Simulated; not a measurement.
# Electron bands of VSi₂P₄ bilayer by spin

VSi₂P₄ bilayer, with a = 3.487 Å in the plane. Computed with PBE+U (a plane-wave cutoff of 420 eV and 18 × 18 × 1 k-points). The cell of 14 atoms carries a moment of 2.01 μB. Zero is the Fermi level, the same for both spins.

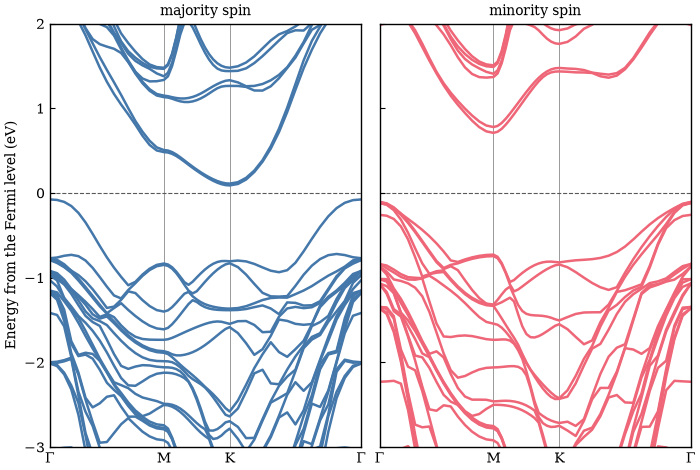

The majority spin has a gap of 0.17 eV at the Fermi level on these lines, from −0.08 to 0.09 eV. The minority spin has a gap of 0.82 eV at the Fermi level on these lines, from −0.11 to 0.71 eV. The bands are those of this one magnetic state; whether another order of the moments lies lower isn't tested here.

Measured cost: 5.6 min on 4 threads of Arm Neoverse V1, shared host (SCF, bands and DOS, PBE+U-D4, spin-polarised, VSi2P4, 14 atoms, k-mesh 18×18×1, cutoff 420 eV).
